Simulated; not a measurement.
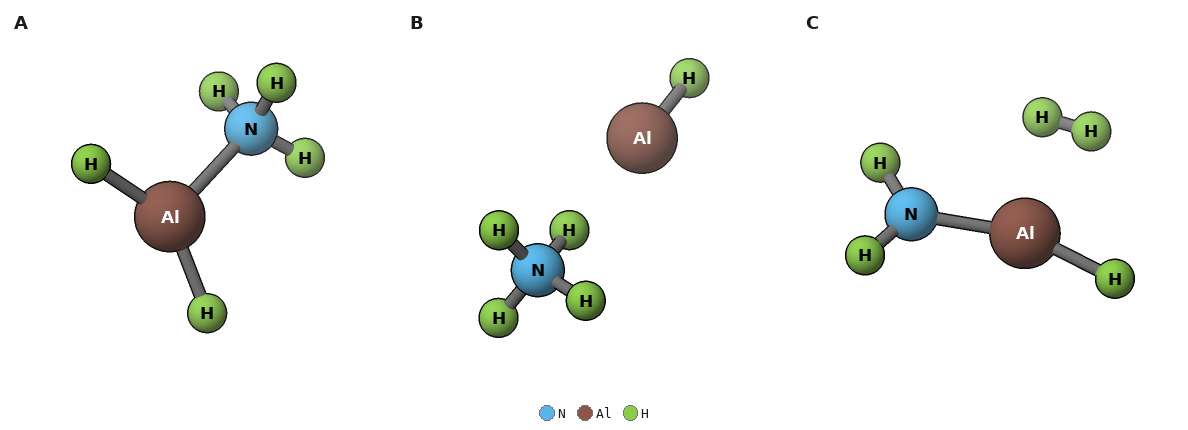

3 stationary structures of one formula. State: charge +1, singlet. Geometries: PBE0-D4/def2-TZVP. Electronic energies: RHF-CCSD(T) (frozen core)/def2-TZVPP, without zero-point energy. No frequency run is at hand to confirm each as a minimum. Each is one conformer, not always the lowest.

### Rank them by energy, lowest first.

A is lowest (Cs); C lies 130.6 kJ/mol above it (Cs), B lies 157.9 kJ/mol above it.

Cost: 3 timed runs behind this (CCSD(T)/def2-TZVPP; inputs of 7 atoms) took 6.5 s of wall time each, on 2 threads of Arm Neoverse V2. The hosts were shared with other jobs. The program was a development build.
